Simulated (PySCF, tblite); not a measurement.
# C4H11GeNS: geometry, infrared bands and NMR shifts

Aim: predict the infrared bands and NMR shifts of C4H11GeNS (`[SH][GeH2][CH2]NC1CC1`).

Computed with tblite 0.8.0 and PySCF 2.14.0, with density-fitted response routines of our own, on a single molecule in the gas phase. Atoms are numbered from 0 throughout.

### 1 The starting structure

18 atoms, charge 0, multiplicity 1; geometry from: force field or distance geometry start.

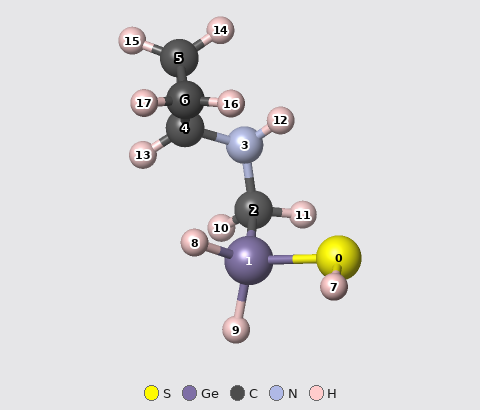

As it starts; sulfur yellow, germanium purple, carbon dark grey, nitrogen light blue, hydrogen pink, atoms numbered.

### 2 Relaxing the molecule with GFN2-xTB

What the job is given:

```
{"job": {"kind": "relax", "xc": "GFN2-xTB", "basis": "xTB"}, "charge": 0, "multiplicity": 1}
S      2.997700     1.182900    -1.478400
Ge     2.013100     0.112700     0.195400
C      0.974800    -1.359200    -0.495800
N     -0.321200    -1.001800    -0.989600
C     -1.219800    -0.417900    -0.015200
C     -2.575700    -0.077400    -0.622300
C     -1.627000     1.030000    -0.247300
H      3.594800     2.403800    -1.030700
H      1.183100     1.060500     1.080000
H      3.148200    -0.427900     1.137700
H      0.914200    -2.143700     0.265000
H      1.550200    -1.715200    -1.394500
H     -0.373900    -0.561300    -1.908800
H     -1.169800    -0.689900     1.052100
H     -2.691100    -0.254800    -1.703700
H     -3.422000    -0.316700     0.069600
H     -1.038200     1.527700    -1.049300
H     -1.946300     1.654500     0.594800
```

The run is started by

```bash
> OMP_NUM_THREADS=1 python probes_run.py task.json out
```

One launch serves the whole session: the jobs run in the order shown.

The log of the run:

```text
step      E/eV     max force
  0    -604.80359    2.175
  1    -605.07050    1.229
  2    -605.24416    0.784
  3    -605.28571    0.520
  4    -605.34749    0.426
  5    -605.37296    0.426
  6    -605.39999    0.335
  7    -605.41806    0.321
  8    -605.43585    0.361
  9    -605.44882    0.255
 10    -605.45792    0.200
 11    -605.46483    0.215
 12    -605.47221    0.199
 13    -605.47969    0.197
 14    -605.48592    0.159
 15    -605.49054    0.138
 16    -605.49446    0.143
 17    -605.49799    0.139
 18    -605.50097    0.114
 19    -605.50321    0.100
 20    -605.50483    0.087
 21    -605.50615    0.080
 22    -605.50727    0.069
 23    -605.50827    0.076
 24    -605.50934    0.094
 25    -605.51062    0.108
 26    -605.51203    0.106
 27    -605.51340    0.101
 28    -605.51463    0.082
 29    -605.51579    0.100
 30    -605.51704    0.113
 31    -605.51838    0.082
 32    -605.51954    0.067
 33    -605.52038    0.053
 34    -605.52102    0.078
 35    -605.52164    0.075
 36    -605.52227    0.063
 37    -605.52290    0.054
 38    -605.52354    0.053
 39    -605.52430    0.067
 40    -605.52520    0.079
 41    -605.52624    0.089
 42    -605.52746    0.089
 43    -605.52916    0.093
 44    -605.53189    0.141
 45    -605.53589    0.194
 46    -605.54039    0.210
 47    -605.54389    0.133
 48    -605.54480    0.120
 49    -605.54662    0.145
 50    -605.54779    0.109
 51    -605.55006    0.059
 52    -605.55116    0.062
 53    -605.55209    0.063
 54    -605.55278    0.063
 55    -605.55375    0.057
 56    -605.55497    0.112
 57    -605.55608    0.086
 58    -605.55732    0.081
 59    -605.55846    0.074
 60    -605.55938    0.079
 61    -605.56089    0.089
 62    -605.56211    0.078
 63    -605.56288    0.051
 64    -605.56336    0.063
 65    -605.56382    0.072
 66    -605.56441    0.068
 67    -605.56507    0.059
 68    -605.56561    0.056
 69    -605.56605    0.057
 70    -605.56650    0.057
 71    -605.56702    0.078
 72    -605.56753    0.075
 73    -605.56795    0.045
 74    -605.56829    0.046
 75    -605.56866    0.053
 76    -605.56919    0.083
 77    -605.56982    0.090
 78    -605.57039    0.055
 79    -605.57080    0.043
 80    -605.57113    0.045
 81    -605.57154    0.068
 82    -605.57210    0.077
 83    -605.57267    0.054
 84    -605.57312    0.047
 85    -605.57347    0.040
 86    -605.57382    0.039
 87    -605.57415    0.039
 88    -605.57439    0.027
 89    -605.57455    0.029
 90    -605.57469    0.025
 91    -605.57484    0.027
 92    -605.57501    0.024
 93    -605.57517    0.027
 94    -605.57531    0.030
 95    -605.57542    0.028
 96    -605.57553    0.023
 97    -605.57562    0.021
 98    -605.57572    0.028
 99    -605.57584    0.027
100    -605.57595    0.021
101    -605.57604    0.023
102    -605.57609    0.018
103    -605.57614    0.017
104    -605.57620    0.020
105    -605.57627    0.025
106    -605.57636    0.034
107    -605.57648    0.032
108    -605.57663    0.035
109    -605.57682    0.035
110    -605.57702    0.037
111    -605.57718    0.030
112    -605.57727    0.021
113    -605.57732    0.018
114    -605.57737    0.016
115    -605.57742    0.018
116    -605.57746    0.012
117    -605.57747    0.007
```

The steps of the relaxation: (not every step is listed)

| step | energy from step 0 (eV) | largest force (eV/Å) |
| --- | --- | --- |
| 0 | 0.0000 | 2.1748 |
| 1 | -0.2669 | 1.2287 |
| 2 | -0.4406 | 0.7837 |
| 3 | -0.4821 | 0.5200 |
| 4 | -0.5439 | 0.4260 |
| 5 | -0.5694 | 0.4255 |
| 6 | -0.5964 | 0.3350 |
| 7 | -0.6145 | 0.3207 |
| 8 | -0.6323 | 0.3609 |
| 18 | -0.6974 | 0.1136 |
| 28 | -0.7110 | 0.0820 |
| 38 | -0.7200 | 0.0528 |
| 48 | -0.7412 | 0.1195 |
| 58 | -0.7537 | 0.0812 |
| 68 | -0.7620 | 0.0563 |
| 78 | -0.7668 | 0.0551 |
| 88 | -0.7708 | 0.0269 |
| 98 | -0.7721 | 0.0278 |
| 108 | -0.7730 | 0.0348 |
| 112 | -0.7737 | 0.0214 |
| 113 | -0.7737 | 0.0179 |
| 114 | -0.7738 | 0.0164 |
| 115 | -0.7738 | 0.0177 |
| 116 | -0.7739 | 0.0124 |
| 117 | -0.7739 | 0.0075 |

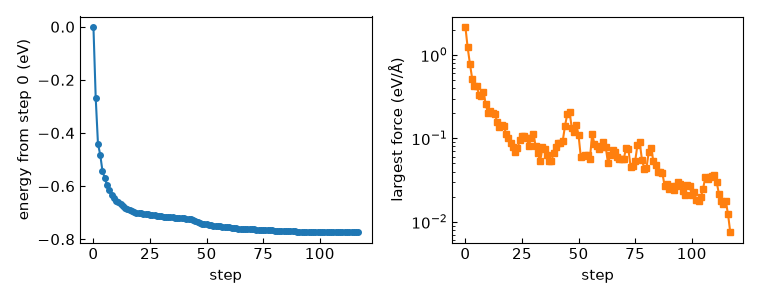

Energy and force, step by step.

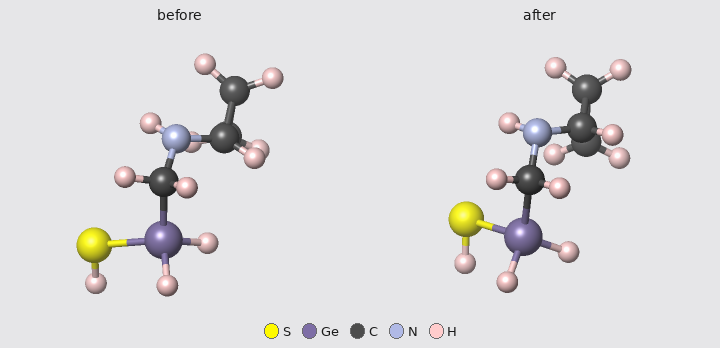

The geometry before (left) and after (right).

Close pairs (by a distance rule), those that changed most:

| bond | before (Å) | after (Å) | change (Å) |
| --- | --- | --- | --- |
| S0–H7 | 1.431 | 1.323 | -0.108 |
| Ge1–C2 | 1.929 | 2.030 | +0.101 |
| Ge1–H9 | 1.571 | 1.524 | -0.047 |
| C5–H15 | 1.119 | 1.079 | -0.040 |
| C4–C5 | 1.524 | 1.492 | -0.033 |
| C2–H11 | 1.125 | 1.093 | -0.032 |
| C6–H16 | 1.112 | 1.081 | -0.031 |
| C5–H14 | 1.102 | 1.080 | -0.022 |

The final coordinates are the input of the step that follows.

### 3 Harmonic vibrations with GFN2-xTB

What the job is given:

```
{"job": {"kind": "ir", "xc": "GFN2-xTB", "basis": "xTB"}, "charge": 0, "multiplicity": 1}
S      2.208744     1.500181    -1.635732
Ge     2.000873     0.221140     0.176084
C      0.931572    -1.431640    -0.321539
N     -0.338888    -1.252258    -0.962624
C     -1.308717    -0.578376    -0.158689
C     -2.447628     0.136684    -0.804042
C     -1.383199     0.927296    -0.094717
H      3.079815     2.329660    -1.084393
H      1.454374     1.093711     1.298455
H      3.405798    -0.154107     0.631733
H      0.780438    -2.009276     0.593260
H      1.571326    -2.023451    -0.981657
H     -0.226454    -0.768766    -1.849910
H     -1.505934    -1.126685     0.756530
H     -2.471024     0.178537    -1.882530
H     -3.424718     0.061738    -0.352548
H     -0.705711     1.500968    -0.712132
H     -1.629427     1.400964     0.843276
```

The log of the run:

```text
mode    cm-1     km/mol
  1      49.2      2.36
  2      54.6      3.02
  3      87.6      0.45
  4      96.5      4.33
  5     122.8     29.20
  6     235.6      2.91
  7     258.1      1.42
  8     365.1     29.02
  9     374.9     50.08
 10     402.6      4.17
 11     478.5      4.64
 12     502.9     41.73
 13     562.3     29.94
 14     629.0    250.17
 15     674.9    156.79
 16     758.2    121.57
 17     786.8    142.79
 18     809.0    124.38
 19     839.6    131.18
 20     857.6     18.61
 21     892.2     21.10
 22     955.8     28.35
 23    1015.3      5.30
 24    1050.4      1.76
 25    1077.7      4.99
 26    1081.0      2.97
 27    1092.3      2.46
 28    1148.7     29.55
 29    1152.5      3.61
 30    1217.3     22.60
 31    1244.6     12.61
 32    1261.3      5.90
 33    1329.1     16.52
 34    1421.0     36.09
 35    1431.7      9.66
 36    1439.1      5.19
 37    1483.2     22.03
 38    1791.7    295.64
 39    1866.0    599.24
 40    2453.6     86.87
 41    2932.9     36.42
 42    2944.4     28.06
 43    3022.2     29.03
 44    3066.5     19.43
 45    3087.8      4.74
 46    3091.4     28.49
 47    3107.9     54.66
 48    3344.6      6.53
```

The strongest bands and the atoms that carry them (share of the mass-weighted mode):

| cm⁻¹ | km/mol | atoms |
| --- | --- | --- |
| 629 | 250.2 | H9 40 %, H7 27 %, C2 12 % |
| 675 | 156.8 | H7 60 %, H9 16 %, H8 12 % |
| 758 | 121.6 | H11 21 %, C2 20 %, H10 16 %, H12 16 % |
| 787 | 142.8 | N3 17 %, H15 14 %, H17 12 % |
| 809 | 124.4 | H14 16 %, H15 16 %, H16 15 %, H17 14 % |
| 840 | 131.2 | H8 31 %, H9 30 % |
| 1792 | 295.6 | H8 51 %, H9 48 % |
| 1866 | 599.2 | H9 51 %, H8 48 % |

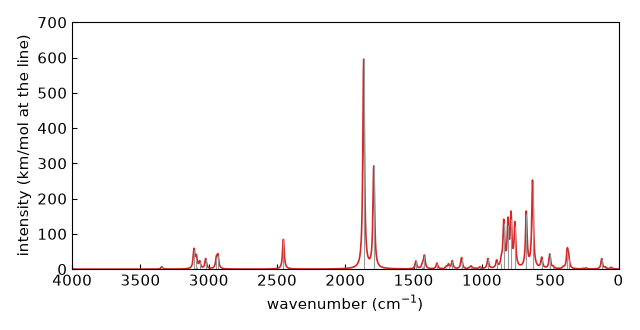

The infrared spectrum from these modes, unscaled. Lines are broadened to a width of 14 cm⁻¹ (Lorentzian).

### 4 NMR shieldings: PBE0/pcSseg-1

Same as in step 3 but for these lines:

```diff
@@ -1,2 +1,2 @@
-{"job": {"kind": "ir", "xc": "GFN2-xTB", "basis": "xTB"}, "charge": 0, "multiplicity": 1}
+{"job": {"kind": "nmr", "xc": "PBE0", "basis": "pcSseg-1"}, "charge": 0, "multiplicity": 1}
 S      2.208744     1.500181    -1.635732
```

Method: GIAO PBE0/pcSseg-1 NMR shielding, non-relativistic, gas phase.

The log of the run:

```text
coarse grid: 66768 points
cycle   1  E = -2687.9628887968  dE =  1.286e-01  |g| = 9.251e-01  |ddm| = 3.845e+00
cycle   2  E = -2687.9265715531  dE =  3.632e-02  |g| = 9.833e-01  |ddm| = 1.214e+00
cycle   3  E = -2688.0432883061  dE = -1.167e-01  |g| = 1.117e-01  |ddm| = 8.187e-01
cycle   4  E = -2688.0454146848  dE = -2.126e-03  |g| = 4.549e-02  |ddm| = 1.554e-01
cycle   5  E = -2688.0458754766  dE = -4.608e-04  |g| = 8.216e-03  |ddm| = 4.943e-02
cycle   6  E = -2688.0458905546  dE = -1.508e-05  |g| = 1.711e-03  |ddm| = 1.056e-02
cycle   7  E = -2688.0458914672  dE = -9.125e-07  |g| = 4.619e-04  |ddm| = 2.859e-03
final grid: 139704 points
cycle   8  E = -2688.0459279279  dE = -4.690e-08  |g| = 6.014e-04  |ddm| = 2.318e-03
cycle   9  E = -2688.0459278609  dE =  6.699e-08  |g| = 7.950e-04  |ddm| = 1.584e-03
cycle  10  E = -2688.0459280211  dE = -1.602e-07  |g| = 5.697e-05  |ddm| = 8.840e-04
cycle  11  E = -2688.0459280218  dE = -7.153e-10  |g| = 1.239e-05  |ddm| = 6.907e-05
converged SCF energy = -2688.0459280218

GIAO shielding tensors (ppm)
atom      isotropic    diamagn.    paramagn.     s11        s22        s33       span
  0 S      793.995    1057.834    -263.839    675.108    733.638    973.239    298.132
  1 Ge    1437.243    2757.959   -1320.716   1340.177   1397.828   1573.724    233.547
  2 C      139.991     247.039    -107.048    103.763    141.594    174.614     70.851
  3 N      211.589     320.872    -109.283    169.219    198.331    267.217     97.997
  4 C      149.842     247.602     -97.760    109.837    131.428    208.260     98.423
  5 C      180.935     257.955     -77.020    153.184    174.809    214.813     61.629
  6 C      176.850     250.874     -74.025    142.612    171.763    216.173     73.561
  7 H       31.873      29.613       2.260     22.846     27.464     45.311     22.465
  8 H       26.212      30.865      -4.653     20.599     21.615     36.421     15.823
  9 H       26.943      29.498      -2.555     19.512     22.287     39.031     19.518
 10 H       28.628      30.363      -1.735     22.541     28.488     34.857     12.316
 11 H       28.166      29.012      -0.846     21.526     28.122     34.849     13.323
 12 H       32.282      34.736      -2.454     24.747     32.977     39.121     14.374
 13 H       29.825      31.550      -1.724     23.774     27.714     37.988     14.214
 14 H       31.502      32.005      -0.503     25.436     29.653     39.416     13.981
 15 H       31.076      30.727       0.350     24.963     26.419     41.848     16.885
 16 H       31.062      32.111      -1.048     25.178     28.026     39.982     14.804
 17 H       31.324      31.665      -0.341     25.357     27.408     41.207     15.850
```

It took 89 s on 1 thread of Arm Neoverse N1, shared host; peak memory 1 GiB.

Shifts follow as δ = σ(reference) − σ, with reference shieldings (ppm) from runs at the same level and on the same kind of geometry: ¹H TMS 31.72, ¹³C TMS 186.9, ¹⁵N NH3 267.7, ³³S CS2 504, ⁷³Ge GeMe4 1331. The references are single molecules in the gas phase, so shifts against H2O, NH3, PH3, H3PO4 or CFCl3 are not on the usual liquid scales and can be off by tens of ppm. Atoms listed in one row are averaged.

| atoms | environment | σ (ppm) | δ (ppm) |
| --- | --- | --- | --- |
| C2 | sp3 CH2 bonded to Ge and N | 140.0 | 46.9 |
| C4 | three-membered-ring carbon | 149.8 | 37.1 |
| C5, C6 | three-membered-ring carbon | 178.9 | 8.0 |
| H8, H9 | hydrogen on a germanium bonded to C, S | 26.58 | 5.14 |
| H10, H11 | hydrogen on an sp3 CH2 bonded to Ge and N | 28.40 | 3.32 |
| H13 | hydrogen on a three-membered-ring carbon | 29.83 | 1.89 |
| H15, H17 | hydrogen on a three-membered-ring carbon | 31.20 | 0.52 |
| H14, H16 | hydrogen on a three-membered-ring carbon | 31.28 | 0.44 |
| H7 | hydrogen on a sulfur bonded to Ge | 31.87 | -0.16 |
| H12 | hydrogen on an amine nitrogen | 32.28 | -0.56 |
| S0 | sulfur bonded to Ge, H | 794 | -290 |
| Ge1 | germanium bonded to C, S, 2 H | 1437 | -106 |
| N3 | amine nitrogen | 211.6 | 56.1 |

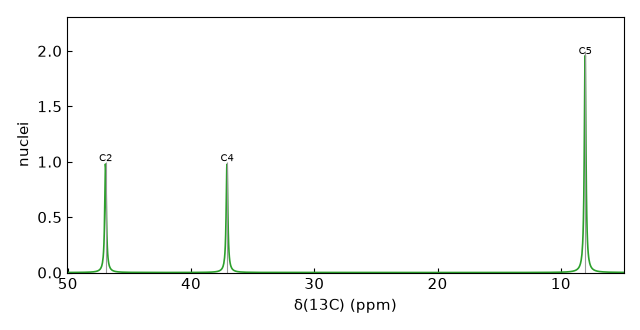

¹³C lines at the computed shifts, without couplings. Lines are broadened to a width of 0.16 ppm (Lorentzian).

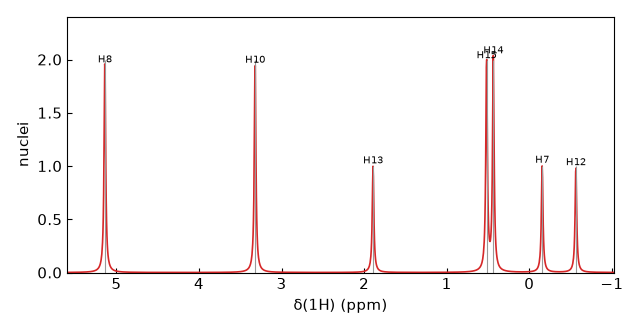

¹H lines at the computed shifts, without couplings. Lines are broadened to a width of 0.02 ppm (Lorentzian).

Charges from the same density, by scheme (e):

| atoms | Mulliken | IAO | Hirshfeld | ESP fit |
| --- | --- | --- | --- | --- |
| S0 | -0.33 | -0.34 | -0.16 | -0.40 |
| Ge1 | 0.21 | 0.51 | 0.30 | 0.10 |
| C2 | -0.26 | -0.36 | -0.09 | 0.10 |
| N3 | -0.41 | -0.37 | -0.16 | -0.85 |
| C4 | -0.10 | -0.03 | 0.00 | 0.18 |
| C5, C6 | -0.21 | -0.31 | -0.10 | -0.30 |

Mulliken charges:

S0 -0.33; Ge1 0.21; C2 -0.26; N3 -0.41; C4 -0.10; C5 -0.19; C6 -0.23; H7 0.16; H8 0.01; H9 0.01; H10 0.14; H11 0.15; H12 0.18; H13 0.12; H14 0.13; H15 0.13; H16 0.15; H17 0.13

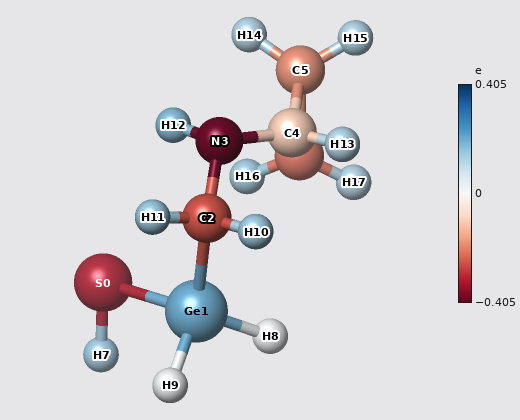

Mulliken charges, as colours on the atoms.

Mayer bond orders: S0–Ge1 1.03, Ge1–C2 0.93, C2–N3 1.00, N3–C4 1.00, C4–C5 0.98, C5–C6 0.96, C6–C4 0.94.

Ring of atoms C4, C5, C6: NICS(0) -40.8, NICS(1) -8.5, NICS(1)zz -20.8 ppm (means of both faces).

The two faces differ (NICS(1)zz -23.4 and -18.2 ppm).

In rings of three or four atoms NICS is ruled by the nearby σ bonds, so it says little on aromaticity.

The fields below are evaluated on a grid from the run's orbitals.

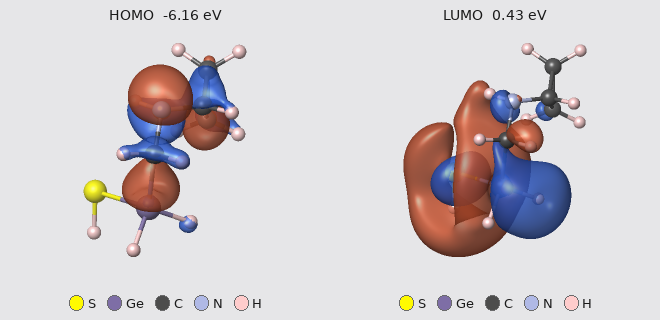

Frontier orbitals at PBE0/pcSseg-1; each surface holds 70 % of the orbital's density, blue and red mark the sign.

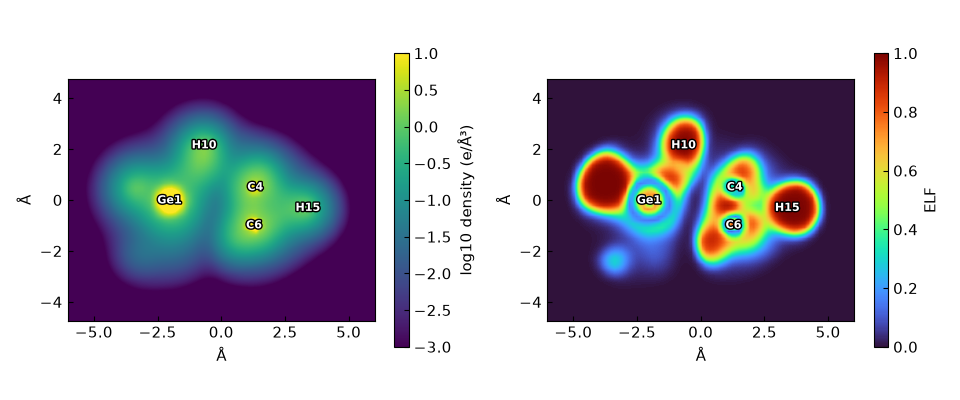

Density (left) and ELF (right) in a plane through or near 5 of the atoms.

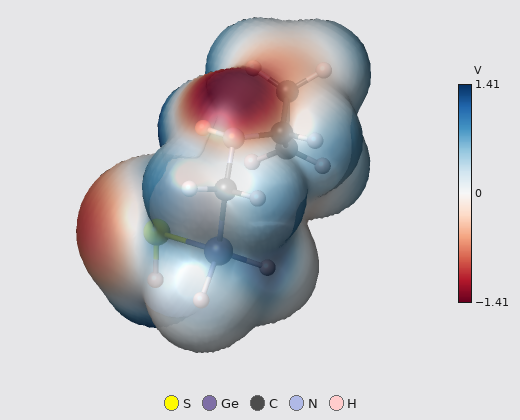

Electrostatic potential on the surface of density 0.002 e/bohr³; red is low, blue high. It runs from -1.41 V near N3 to 1.33 V near H12.

### 5 Results

```
                                                               quantity                                           value
                              strongest single infrared mode (GFN2-xTB)                           1866 cm⁻¹, 599 km/mol
                                           zero-point energy (GFN2-xTB)                                   85.7 kcal/mol
¹³C shifts against TMS (PBE0/pcSseg-1, means over atoms taken as alike)                             46.9, 37.1, 8.0 ppm
 ¹H shifts against TMS (PBE0/pcSseg-1, means over atoms taken as alike)  5.14, 3.32, 1.89, 0.52, 0.44, -0.16, -0.56 ppm
                                 ³³S shifts against CS2 (PBE0/pcSseg-1)                                        -290 ppm
                              ⁷³Ge shifts against GeMe4 (PBE0/pcSseg-1)                                        -106 ppm
                                 ¹⁵N shifts against NH3 (PBE0/pcSseg-1)                                        56.1 ppm
                                  surface potential, least and greatest                              -1.41 V and 1.33 V
```

The optimisation took 117 steps and gained 0.774 eV; among the close pairs (by a distance rule), S0–H7 changed most, from 1.431 to 1.323 Å. No mode is imaginary among the 48: a minimum at this level. The strongest single mode, at 1866 cm⁻¹, moves mainly H9 and H8. Unscaled tight-binding wavenumbers are off by several per cent, some by more. Its intensities can rank the bands wrongly. The most deshielded carbon is C2 (sp3 CH2 bonded to Ge and N), at 46.9 ppm: deshielded by the electronegative neighbour. At PBE0/pcSseg-1: Shielding is most anisotropic at S0 (span 298 ppm, paramagnetic term -264 ppm). Spin-orbit coupling is left out, which matters for shieldings and couplings at and beside the heavy atoms.
